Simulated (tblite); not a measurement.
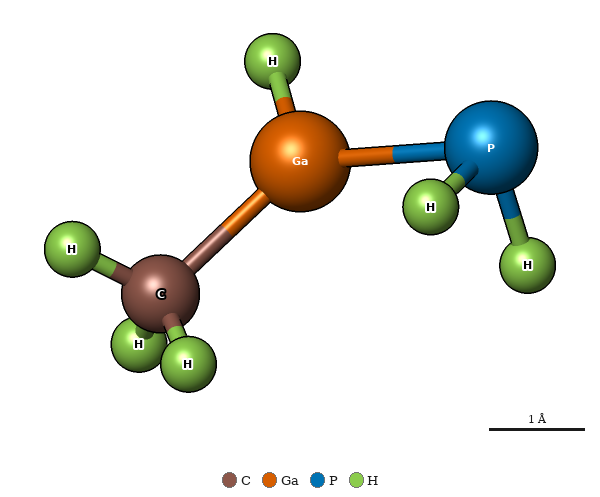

**Figure 1.** The structure as given in the input (ball-and-stick view, seen at a tilt). Sticks mark near contacts. Bond lengths as drawn: C–Ga 2.05 Å, C–H 1.09 Å, Ga–H 1.61 Å, Ga–P 2.35 Å and H–P 1.40 Å.

Run report: CH₆GaP (charge +1), energy and gradient calculation

CH₆GaP, charge +1, multiplicity 2, computed with GFN2-xTB, U-SCC (tblite 0.8.0).

The geometry is that of the parent species in another charge or spin state. The geometry comes from this level: GFN2-xTB.

Input file (run.py)
```python
import json
import numpy as np
from ase.io import read
from tblite.ase import TBLite
from ase.units import kcal, mol as mol_
from ase.units import Debye

system = read("start.xyz")
start = system.get_positions()

system.calc = TBLite(
    method="GFN2-xTB",
    charge=1,
    multiplicity=2,
    accuracy=0.1,
    spin_polarization=1.0,
    verbosity=0,
)
print(f"Potential energy: {system.get_potential_energy() / (kcal / mol_):.6f} kcal/mol")
print(f"Dipole: {np.linalg.norm(system.get_dipole_moment()) / Debye:.4f} D")
print("Charges:", np.round(system.get_charges(), 4))
print("Forces (eV/angstrom):")
for a, F in zip(system, system.get_forces()):
    print(f"{a.symbol:<2} {F[0]:11.6f} {F[1]:11.6f} {F[2]:11.6f}")
json.dump(dict(energy=system.get_potential_energy(), forces=system.get_forces().tolist(), dipole=system.get_dipole_moment().tolist(), charges=system.get_charges().tolist(),
               symbols=system.get_chemical_symbols(), start=start.tolist(), final=system.positions.tolist()), open("results.json", "w"))
```

File start.xyz
```
9

C     -0.829830     1.065430    -0.632750
Ga     0.794930    -0.157000    -0.395180
P      1.168760    -1.608600     1.416820
H     -0.537040     2.119220    -0.613300
H     -1.322170     0.884280    -1.592760
H     -1.566390     0.906940     0.161520
H      1.870320    -0.085030    -1.588300
H      0.044620    -2.349870     1.026650
H      0.376800    -0.775370     2.217310
```

Run on 1 thread of Intel Xeon @ 2.50GHz (Skylake/Cascade Lake), 189 GiB of memory available, shared host.

Launch command:
```bash
python run.py
```

What the program printed
```
Potential energy: -5279.125208 kcal/mol
Dipole: 4.0495 D
Charges: [-0.17    0.197   0.3582  0.1352  0.1385  0.1176  0.0016  0.108   0.1139]
Forces (eV/angstrom):
C    -0.538538    0.148362    0.305927
Ga    0.139429    0.641134   -1.031596
P     0.268866   -0.253866    0.262316
H     0.232404   -0.002831    0.039240
H     0.142921   -0.193053   -0.096629
H    -0.070595   -0.000116    0.055977
H     0.124703   -0.179904    0.145412
H    -0.189838   -0.291606   -0.016908
H    -0.109353    0.131879    0.336260
```

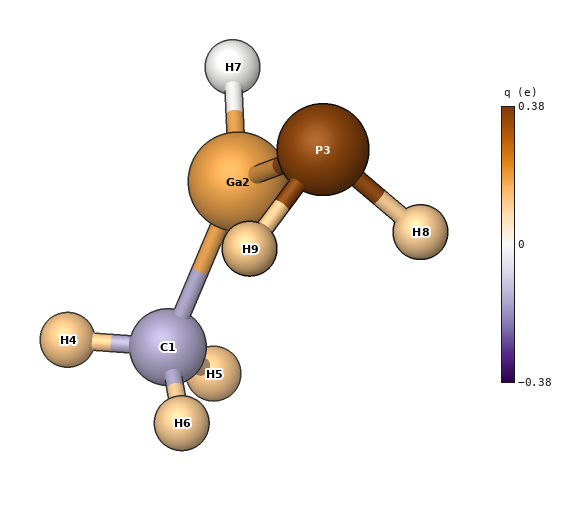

**Figure 2.** Mulliken charges, as the colour of each atom (ball-and-stick view, seen at a tilt; atoms are numbered from 1 in the order of the input). By element: C −0.17, Ga +0.20, P +0.36 and H 0.00 to +0.14 e.

Summary

| quantity | value |
| --- | --- |
| outcome | converged |
| total energy | −8.412821 hartree |
| largest force | 1.223 eV/Å |
| wall time | 1.5 s |
| peak memory | 0.087 GiB |
